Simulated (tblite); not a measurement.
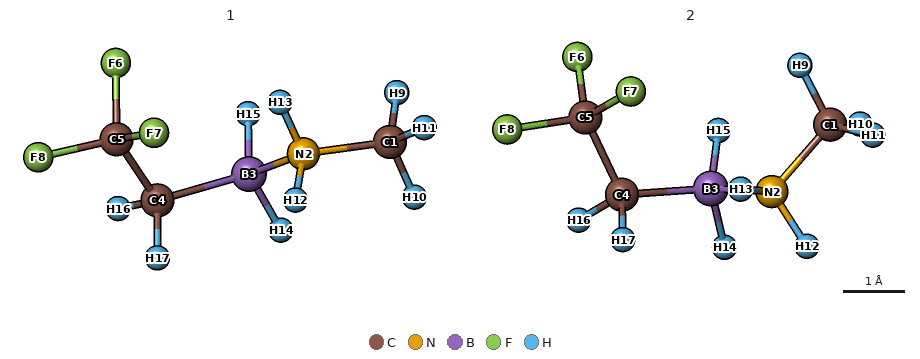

Two geometries of C$_{3}$H$_{9}$BF$_{3}$N, drawn at one scale. One is the start of a relaxation, the other its converged end. The picture is a ball-and-stick view, seen at a tilt.

The calculation used GFN2-xTB geometry optimisation, gas phase in tblite 0.8.0. 

> Which of the two is the end point?

Structure 1 is the relaxed one. The energy falls by 0.688 eV in 143 geometry steps. The atom that moves furthest after the best rigid fit is H13 (1.47 Å). By element the largest moves are H 1.47 Å, F 0.81 Å, N 0.65 Å, C 0.45 Å, B 0.26 Å. Some distances before and after: N2–B3 1.500 → 1.633 Å, B3–C4 1.573 → 1.646 Å, N2–H12 1.066 → 1.017 Å, C5–F8 1.392 → 1.350 Å. Among the angles between lasting bonds that change: H14–B3–H15 106.1° → 113.7°, N2–B3–H15 113.5° → 106.4°, F6–C5–F7 111.6° → 104.7°. Among other motions, groups turn about N2–B3 by about 65°, B3–C4 by about 25°.

The GFN2-xTB geometry optimisation behind this (17 atoms in its input) took 2.4 s of wall time on one thread of Intel Xeon at 2.5 GHz, with a peak memory of 0.18 GiB. The host was shared with other jobs, which can slow a run.
